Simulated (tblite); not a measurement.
Geometry relaxation, with input and output: C$_{5}$H$_{5}$AlF$_{4}$

- system: C$_{5}$H$_{5}$AlF$_{4}$, SMILES C=C[CH2][Al]([F])[C](F)=C(F)F
- method: GFN2-xTB geometry optimisation, gas phase (tblite 0.8.0)

It belongs to a series of runs on one base structure; here: H on Al replaced by CF=CF2.

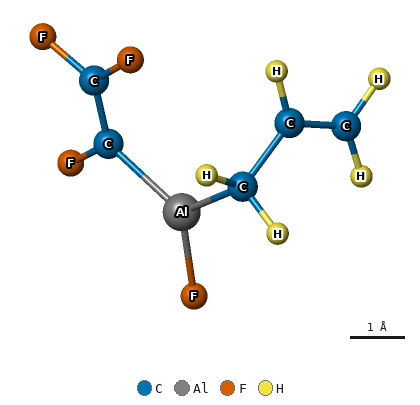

*The starting structure (ball-and-stick view, seen at a tilt). Sticks mark near contacts.*

Bond lengths as drawn: Al–C 1.99 Å, Al–F 1.79 Å, C–C 1.33 to 1.50 Å, C–F 1.36 Å and C–H 1.09 to 1.12 Å.

### Input file
```
{"job": {"kind": "relax", "xc": "GFN2-xTB", "basis": "xTB"}, "charge": 0, "multiplicity": 1}
C     -2.320100     0.638800     0.819600
C     -1.110500     1.170700     0.688100
C     -0.378500     1.191000    -0.616400
Al     0.284700    -0.614300    -1.137700
F     -0.355700    -1.422100    -2.603000
C      1.622200    -1.562300    -0.017500
F      1.990300    -2.811900    -0.397900
C      2.186700    -1.010300     1.076500
F      3.100500    -1.720200     1.791800
F      1.847900     0.239900     1.478300
H     -2.841500     0.206600    -0.036500
H     -2.830200     0.640900     1.786300
H     -0.631800     1.603500     1.579600
H      0.495700     1.867300    -0.548400
H     -1.064100     1.590300    -1.412000
```

The first line tells a small driver script what to run in tblite; the rest is the geometry in Å.

Launch command:
```bash
OMP_NUM_THREADS=1 python <driver script> task.json out
```

### What the program printed
```
step      E/eV     max force
  0    -904.33526    2.603
  1    -904.58174    1.600
  2    -904.69525    1.786
  3    -904.74213    0.698
  4    -904.76180    0.309
  5    -904.77345    0.212
  6    -904.77592    0.185
  7    -904.78003    0.242
  8    -904.78378    0.179
  9    -904.78609    0.201
 10    -904.78904    0.222
 11    -904.79299    0.226
 12    -904.79600    0.185
 13    -904.79750    0.100
 14    -904.79842    0.086
 15    -904.79953    0.151
 16    -904.80084    0.173
 17    -904.80187    0.108
 18    -904.80247    0.071
 19    -904.80283    0.044
 20    -904.80313    0.055
 21    -904.80339    0.052
 22    -904.80364    0.052
 23    -904.80387    0.044
 24    -904.80411    0.048
 25    -904.80436    0.044
 26    -904.80459    0.052
 27    -904.80482    0.044
 28    -904.80508    0.043
 29    -904.80541    0.054
 30    -904.80586    0.054
 31    -904.80641    0.064
 32    -904.80696    0.058
 33    -904.80744    0.067
 34    -904.80793    0.070
 35    -904.80863    0.077
 36    -904.80967    0.101
 37    -904.81090    0.104
 38    -904.81194    0.087
 39    -904.81255    0.052
 40    -904.81287    0.049
 41    -904.81329    0.064
 42    -904.81403    0.084
 43    -904.81518    0.120
 44    -904.81658    0.119
 45    -904.81785    0.117
 46    -904.81851    0.144
 47    -904.82009    0.103
 48    -904.82220    0.101
 49    -904.82634    0.147
 50    -904.82895    0.174
 51    -904.83096    0.170
 52    -904.83429    0.161
 53    -904.83770    0.222
 54    -904.84044    0.217
 55    -904.84332    0.154
 56    -904.84520    0.104
 57    -904.84764    0.152
 58    -904.84974    0.161
 59    -904.85212    0.127
 60    -904.85362    0.082
 61    -904.85499    0.082
 62    -904.85656    0.108
 63    -904.85694    0.153
 64    -904.85873    0.098
 65    -904.85934    0.070
 66    -904.86020    0.071
 67    -904.86087    0.103
 68    -904.86194    0.118
 69    -904.86292    0.121
 70    -904.86396    0.080
 71    -904.86500    0.084
 72    -904.86583    0.070
 73    -904.86562    0.233
 74    -904.86660    0.076
 75    -904.86690    0.050
 76    -904.86725    0.043
 77    -904.86818    0.051
 78    -904.86858    0.055
 79    -904.86927    0.075
 80    -904.87044    0.088
 81    -904.87228    0.105
 82    -904.87367    0.300
 83    -904.87722    0.139
 84    -904.87981    0.085
 85    -904.88203    0.114
 86    -904.88471    0.137
 87    -904.88804    0.172
 88    -904.89287    0.132
 89    -904.89592    0.128
 90    -904.89816    0.126
 91    -904.90039    0.213
 92    -904.90288    0.128
 93    -904.90574    0.134
 94    -904.90898    0.142
 95    -904.91185    0.161
 96    -904.91501    0.186
 97    -904.91862    0.189
 98    -904.92323    0.134
 99    -904.92664    0.147
100    -904.92465    0.369
101    -904.93080    0.140
102    -904.93194    0.111
103    -904.93412    0.107
104    -904.93595    0.164
105    -904.93845    0.164
106    -904.94074    0.143
107    -904.94242    0.108
108    -904.94370    0.111
109    -904.94508    0.114
110    -904.94653    0.105
111    -904.94785    0.079
112    -904.94837    0.075
113    -904.94898    0.049
114    -904.94937    0.049
115    -904.94994    0.062
116    -904.95072    0.085
117    -904.95161    0.097
118    -904.95236    0.075
119    -904.95317    0.088
120    -904.95393    0.080
121    -904.95469    0.084
122    -904.95551    0.061
123    -904.95618    0.069
124    -904.95664    0.054
125    -904.95693    0.057
126    -904.95719    0.041
127    -904.95739    0.030
128    -904.95756    0.029
129    -904.95773    0.034
130    -904.95791    0.027
131    -904.95808    0.030
132    -904.95827    0.040
133    -904.95852    0.044
134    -904.95882    0.042
135    -904.95913    0.034
136    -904.95939    0.035
137    -904.95960    0.033
138    -904.95980    0.033
139    -904.95996    0.032
140    -904.96006    0.028
141    -904.96012    0.020
142    -904.96017    0.013
143    -904.96022    0.011
144    -904.96026    0.015
145    -904.96029    0.018
146    -904.96032    0.017
147    -904.96037    0.014
148    -904.96045    0.020
149    -904.96058    0.026
150    -904.96073    0.029
151    -904.96091    0.030
152    -904.96109    0.034
153    -904.96127    0.043
154    -904.96142    0.040
155    -904.96153    0.030
156    -904.96161    0.027
157    -904.96170    0.030
158    -904.96182    0.032
159    -904.96203    0.050
160    -904.96240    0.066
161    -904.96295    0.076
162    -904.96356    0.064
163    -904.96403    0.038
164    -904.96436    0.038
165    -904.96458    0.050
166    -904.96473    0.040
167    -904.96482    0.020
168    -904.96487    0.017
169    -904.96489    0.010
170    -904.96491    0.011
171    -904.96493    0.012
172    -904.96495    0.013
173    -904.96499    0.016
174    -904.96506    0.025
175    -904.96518    0.024
176    -904.96541    0.045
177    -904.96586    0.071
178    -904.96657    0.109
179    -904.96754    0.125
180    -904.96914    0.136
181    -904.97059    0.172
182    -904.97009    0.202
183    -904.96784    0.413
184    -904.97117    0.174
185    -904.97367    0.108
186    -904.97494    0.057
187    -904.97490    0.197
188    -904.97614    0.124
189    -904.97668    0.069
190    -904.97779    0.084
191    -904.97869    0.100
192    -904.97955    0.101
193    -904.98002    0.140
194    -904.97903    0.229
195    -904.98061    0.129
196    -904.98076    0.121
197    -904.98124    0.032
198    -904.98135    0.082
199    -904.98156    0.036
200    -904.98167    0.018
201    -904.98176    0.018
202    -904.98181    0.015
203    -904.98183    0.010
204    -904.98184    0.008
```

### Trajectory as extended XYZ (Å, eV, eV/Å), 7 of the 205 frames kept, from step=0 to step=204
```
15
Properties=species:S:1:pos:R:3:forces:R:3 step=0 energy=-904.33526
C    -2.3201    0.6388    0.8196   -0.0770   0.1250   0.2450
C    -1.1105    1.1707    0.6881   -0.2470  -0.1170   0.5770
C    -0.3785    1.1910   -0.6164    0.0430   0.5310  -0.4170
Al    0.2847   -0.6143   -1.1377   -1.3190  -0.6610  -2.1450
F    -0.3557   -1.4221   -2.6030    0.9790   0.9750   1.9990
C     1.6222   -1.5623   -0.0175    0.1340   0.3950   0.3710
F     1.9903   -2.8119   -0.3979    0.0900   0.2430   0.3100
C     2.1867   -1.0103    1.0765    0.0350  -0.9940  -0.5530
F     3.1005   -1.7202    1.7918   -0.7290   1.4270  -0.0080
F     1.8479    0.2399    1.4783    0.7140  -1.3840  -0.0190
H    -2.8415    0.2066   -0.0365    0.1650   0.0890   0.3810
H    -2.8302    0.6409    1.7863    0.1350  -0.0280  -0.5700
H    -0.6318    1.6035    1.5796   -0.0850  -0.2110  -0.6040
H     0.4957    1.8673   -0.5484   -0.3800  -0.0650  -0.0250
H    -1.0641    1.5903   -1.4120    0.5420  -0.3250   0.4590
15
Properties=species:S:1:pos:R:3:forces:R:3 step=34 energy=-904.80793
C    -2.3257    0.6666    0.8465   -0.0150   0.0110  -0.0230
C    -1.1122    1.1706    0.7027    0.0110  -0.0620   0.0180
C    -0.3975    1.2315   -0.6167    0.0050   0.0190   0.0340
Al    0.3019   -0.5587   -1.1423    0.0280  -0.0190   0.0020
F    -0.1570   -1.3787   -2.4885    0.0050   0.0010  -0.0360
C     1.6133   -1.6437   -0.0634    0.0060   0.0320   0.0000
F     1.9792   -2.9042   -0.3938   -0.0330   0.0210   0.0110
C     2.1701   -1.0976    1.0133    0.0010  -0.0080  -0.0120
F     3.0514   -1.6025    1.8605    0.0110   0.0030   0.0170
F     1.8537    0.1505    1.3674   -0.0060  -0.0110  -0.0040
H    -2.8527    0.2638   -0.0058   -0.0590  -0.0280   0.0250
H    -2.8356    0.6329    1.7934    0.0170   0.0320  -0.0160
H    -0.5777    1.5627    1.5565    0.0090  -0.0020  -0.0060
H     0.3822    1.9950   -0.5671    0.0330   0.0260  -0.0260
H    -1.0980    1.5197   -1.4120   -0.0120  -0.0150   0.0140
15
Properties=species:S:1:pos:R:3:forces:R:3 step=68 energy=-904.86194
C    -2.3820    0.8339    1.0363    0.0340  -0.0240  -0.0280
C    -1.1082    0.9857    0.7144   -0.0050   0.0190   0.0100
C    -0.5968    1.0373   -0.6858    0.0510  -0.0600  -0.0270
Al    0.5902   -0.4663   -1.2703   -0.0350  -0.0110  -0.1120
F     0.8305   -0.8464   -2.8565    0.0030   0.0460   0.1010
C     1.5946   -1.7246   -0.0500   -0.0230  -0.0210   0.0270
F     1.7329   -3.0655   -0.1347   -0.0210  -0.0110  -0.0080
C     2.1460   -1.1057    0.9880   -0.0410   0.0130   0.0000
F     2.8262   -1.5652    2.0219    0.0410   0.0000   0.0060
F     2.0256    0.2305    1.0660    0.0060   0.0320  -0.0050
H    -3.1459    0.7024    0.2862    0.0010   0.0110   0.0220
H    -2.7089    0.8338    2.0610   -0.0190  -0.0250   0.0100
H    -0.3664    1.1162    1.4898    0.0050   0.0170   0.0210
H    -0.0098    1.9571   -0.8194   -0.0180   0.0010  -0.0020
H    -1.4323    1.0847   -1.3961    0.0200   0.0130  -0.0150
15
Properties=species:S:1:pos:R:3:forces:R:3 step=102 energy=-904.93194
C    -2.3255    0.6943    1.0793   -0.0090  -0.0380   0.0210
C    -1.0861    0.9380    0.6908    0.0190   0.0120   0.0070
C    -0.6428    1.0644   -0.7318   -0.0080   0.0000   0.0240
Al    0.7237   -0.3090   -1.1873   -0.0280   0.0250   0.0620
F     1.7554   -0.3850   -2.4620    0.0210  -0.0310  -0.1040
C     1.1657   -1.8473    0.0767   -0.0040   0.0110  -0.0070
F     0.9505   -3.1296    0.4119   -0.0790  -0.0070  -0.0210
C     2.0610   -1.1526    0.7633    0.0440   0.0200   0.0020
F     2.8634   -1.3943    1.7779    0.0280  -0.0040   0.0460
F     2.2183    0.1536    0.3529    0.0220   0.0150   0.0260
H    -3.1246    0.5338    0.3740    0.0080   0.0210   0.0020
H    -2.5878    0.6449    2.1222   -0.0190  -0.0380  -0.0150
H    -0.3135    1.0888    1.4356    0.0100   0.0250   0.0090
H    -0.1499    2.0395   -0.8570   -0.0050   0.0110  -0.0210
H    -1.5121    1.0684   -1.3960   -0.0010  -0.0220  -0.0320
15
Properties=species:S:1:pos:R:3:forces:R:3 step=136 energy=-904.95939
C    -2.2511    0.4782    1.0009   -0.0120   0.0160   0.0160
C    -1.0809    1.0128    0.6934    0.0010   0.0040   0.0060
C    -0.5857    1.2326   -0.7007   -0.0050   0.0010   0.0060
Al    0.6923   -0.2293   -1.1435   -0.0030   0.0020  -0.0350
F     1.5735   -0.5494   -2.4962   -0.0090   0.0050   0.0160
C     1.0054   -1.7021    0.2270    0.0030  -0.0030  -0.0270
F     0.5527   -2.8705    0.7089   -0.0160   0.0030   0.0150
C     2.1098   -1.1743    0.7355    0.0050  -0.0210   0.0000
F     2.9667   -1.5088    1.6780    0.0040   0.0150   0.0110
F     2.4793    0.0303    0.1773   -0.0080   0.0090   0.0160
H    -2.9465    0.1559    0.2428    0.0190  -0.0030  -0.0040
H    -2.5677    0.3560    2.0218    0.0040  -0.0200   0.0080
H    -0.4115    1.3327    1.4826    0.0060  -0.0090   0.0110
H    -0.1156    2.2198   -0.7725   -0.0040  -0.0040  -0.0220
H    -1.4254    1.2241   -1.4046    0.0150   0.0050  -0.0160
15
Properties=species:S:1:pos:R:3:forces:R:3 step=170 energy=-904.96491
C    -2.1109    0.3874    1.0219    0.0010   0.0030   0.0000
C    -0.9866    0.9927    0.6742    0.0020   0.0030  -0.0010
C    -0.5666    1.2566   -0.7378   -0.0010   0.0010  -0.0020
Al    0.6865   -0.2182   -1.2109    0.0000   0.0040  -0.0050
F     1.5988   -0.5549   -2.5371    0.0010   0.0030   0.0060
C     0.9173   -1.6794    0.1906   -0.0030  -0.0050  -0.0030
F     0.4305   -2.8340    0.6729   -0.0010  -0.0020  -0.0040
C     1.9608   -1.1173    0.7829    0.0030   0.0010  -0.0010
F     2.7298   -1.3988    1.8146    0.0010  -0.0050   0.0010
F     2.3651    0.0744    0.2178    0.0030  -0.0030   0.0080
H    -2.8189    0.0459    0.2840    0.0020  -0.0060   0.0060
H    -2.3731    0.2201    2.0519    0.0010   0.0020   0.0000
H    -0.2976    1.3279    1.4402   -0.0040   0.0100  -0.0030
H    -0.1012    2.2449   -0.8138   -0.0050  -0.0030  -0.0020
H    -1.4382    1.2608   -1.4004   -0.0010  -0.0020  -0.0010
15
Properties=species:S:1:pos:R:3:forces:R:3 step=204 energy=-904.98184
C    -1.7393    0.3093    1.1739    0.0050   0.0040  -0.0010
C    -0.9338    1.1977    0.6120   -0.0060  -0.0030   0.0050
C    -0.6505    1.2628   -0.8547    0.0000  -0.0030  -0.0020
Al    0.7668   -0.0912   -1.2063    0.0020  -0.0010   0.0020
F     1.9271   -0.2440   -2.3619    0.0000   0.0000  -0.0010
C     0.7836   -1.7154    0.0243   -0.0030  -0.0020  -0.0020
F     0.2628   -2.9318    0.2517   -0.0020  -0.0040   0.0000
C     1.6918   -1.2286    0.8563    0.0010   0.0040  -0.0010
F     2.2883   -1.6386    1.9564    0.0020  -0.0010   0.0020
F     2.1375    0.0364    0.5311    0.0020   0.0030   0.0000
H    -2.2607   -0.4279    0.5842    0.0010  -0.0010   0.0010
H    -1.9231    0.2954    2.2341    0.0010   0.0010  -0.0020
H    -0.4209    1.9273    1.2260   -0.0020  -0.0030   0.0030
H    -0.3890    2.2797   -1.1579    0.0040   0.0060  -0.0020
H    -1.5452    0.9769   -1.4183   -0.0040   0.0000  -0.0050
```

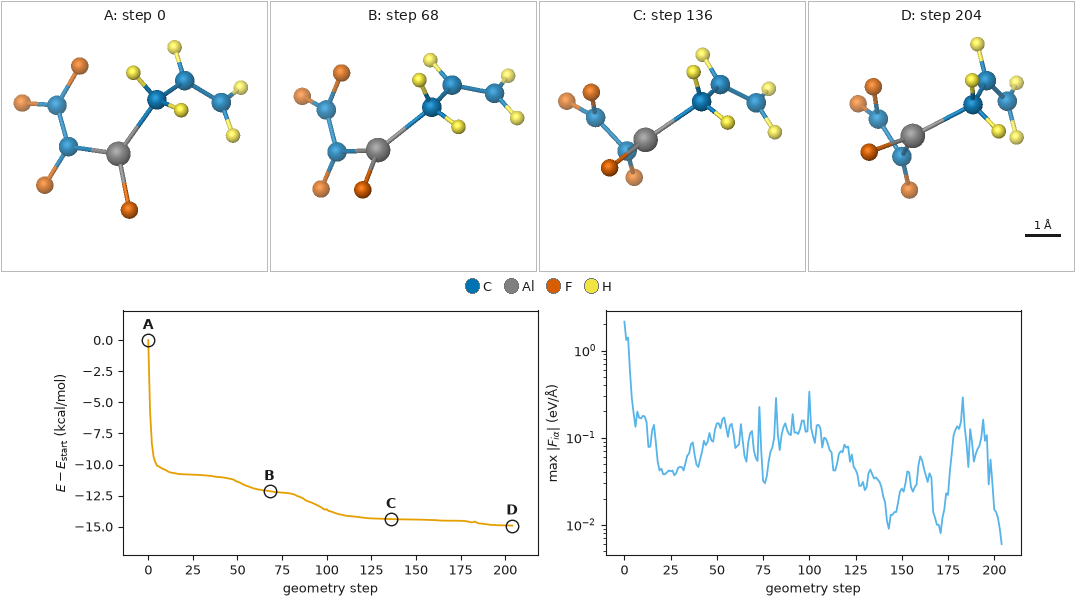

*Frames of the relaxation (ball-and-stick view, seen at a tilt) above the curves, on which the letters mark them (steps are counted from 0).*

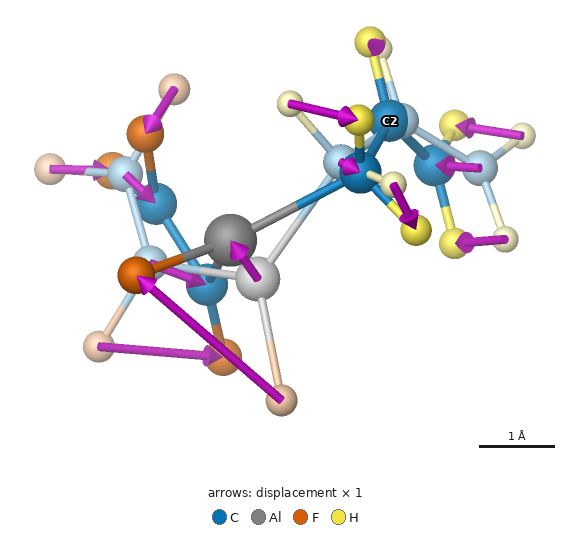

*Start (faint) and end (solid) with the displacements as pink arrows, at true length (ball-and-stick view, seen at a tilt). The two geometries are laid on each other by the best rigid fit.*

The energy falls by 14.9 kcal/mol in 204 geometry steps. Largest force component: 2.1 eV/Å at the start, 0.006 eV/Å at the end. F5 moves most after the best rigid fit: 2.64 Å. By element the largest moves are F 2.64 Å, H 1.15 Å, C 0.83 Å, Al 0.75 Å. Distances before and after: Al4–F5 1.792 → 1.645 Å, Al4–C6 1.986 → 2.038 Å, C8–F9 1.360 → 1.317 Å, C3–H15 1.124 → 1.095 Å. Among the angles that change: Al4–C6–C8 123.0° → 95.3°, Al4–C6–F7 117.7° → 145.2°, C6–C8–F9 119.6° → 136.1°. (Atoms are counted from 1 in the order of the input.)

### Results in brief

| quantity | value |
| --- | --- |
| outcome | converged |
| total energy | −904.9818 eV |
| hardware | 1 CPU thread, shared host |
| wall time | 2.8 s |
| peak memory | 0.18 GiB |

Hardware: one thread of Arm Neoverse N1. The machine was shared with other jobs.
